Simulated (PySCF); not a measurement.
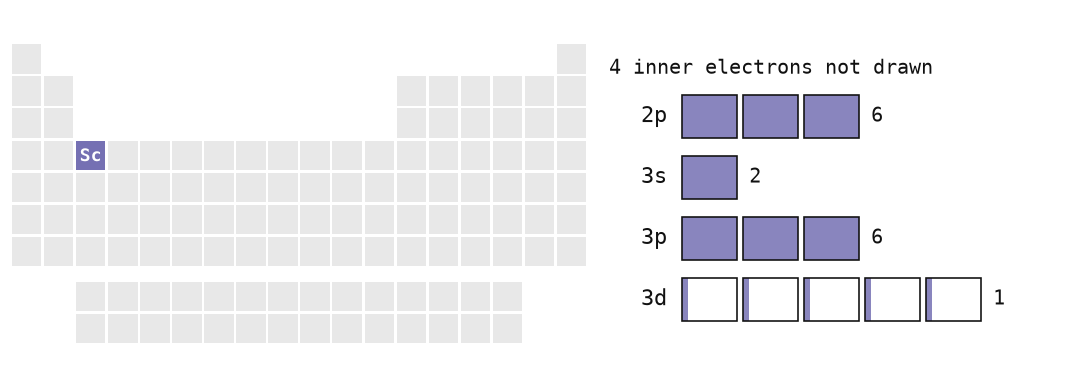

Figure 1. Left, the place of scandium in the periodic table; right, the outer shells of the nominal configuration: a box for each of the 2l + 1 orbitals, shaded by the share of the shell that is filled, with the electron count at the right.

# Atomic calculation for Sc²⁺

- system: Sc²⁺, configuration 1s2 2s2 2p6 3s2 3p6 3d1, multiplicity 2.
- method: unrestricted HF, cc-pVDZ-DK, spin-free X2C-1e, Gaussian nucleus (PySCF)

**The input**
```python
from pyscf import gto, scf, dft, mp, cc
import basis_set_exchange as bse
mol = gto.M(atom="Sc 0 0 0", charge=2, spin=1, symmetry="D2h",
            basis=gto.basis.parse(bse.get_basis("cc-pVDZ-DK", elements=["Sc"], fmt="nwchem", header=False)),
            nucmod="G")
mf = scf.UHF(mol).sfx2c1e()
mf.irrep_nelec = {'Ag': (3, 3), 'B1g': (1, 0), 'B1u': (2, 2), 'B2u': (2, 2), 'B3u': (2, 2)}
mf.kernel()
```

The script is an equivalent of what the driver set up; the driver computed the properties (radii, ⟨L²⟩, response) afterwards. It also set what the script leaves out: max_cycle = 2, guess = minao. It held the occupations shell by shell, which the script's counts by irreducible representation don't always enforce.

The run was one of a batch that the task file lists, launched with:
```bash
OMP_NUM_THREADS=1 python <driver script> TASK.json OUT
```

**Log (extracts)**
```
damping factor = 0
level_shift factor = 0
DIIS = <class 'pyscf.scf.diis.CDIIS'>
diis_start_cycle = 1
diis_space = 10
diis_damp = 0
SCF conv_tol = 1e-09
SCF conv_tol_grad = None
number electrons alpha = 10  beta = 9
irrep_nelec {'Ag': (3, 3), 'B1g': (1, 0), 'B2g': (0, 0), 'B3g': (0, 0), 'Au': (0, 0), 'B1u': (2, 2), 'B2u': (2, 2), 'B3u': (2, 2)}
alpha HOMO (B1g) = -0.056360573394984  LUMO (Ag) = -0.297951279842455

WARN: HOMO -0.056360573394984 >= LUMO -0.297951279842455

cycle= 1 E= -762.610365472264  delta_E= 0.443  |g|= 0.159  |ddm|= 4.01
alpha HOMO (B1g) = -0.877463498079856  LUMO (Ag) = -0.458286299516873
  HOMO = -0.87746349808  LUMO = -0.458286299517  gap/eV = 11.40639
cycle= 2 E= -762.632436538943  delta_E= -0.0221  |g|= 0.0444  |ddm|= 3.28
SCF not converged.
SCF energy = -762.632436538943 after 2 cycles  <S^2> = 0.75069398  2S+1 = 2.0006939
```

**What the run reported**

- outcome: not converged
- total energy: −762.632437 hartree
- ⟨S²⟩: 0.751
- ⟨L²⟩: 6.01
- SCF iterations: 2
- hardware: 1 thread of Arm Neoverse V2, 23 GiB of memory available, shared host

**Diagnosis**

The input is odd on purpose: too few SCF iterations. The run did not meet its convergence test in 2 iterations, so its last values are not results.

Timing: the PySCF run behind this lasted 0.09 s of wall time on one thread of Arm Neoverse V2. The machine was shared with other jobs, which can slow a run. Work shared with other runs, such as the integrals, isn't counted.
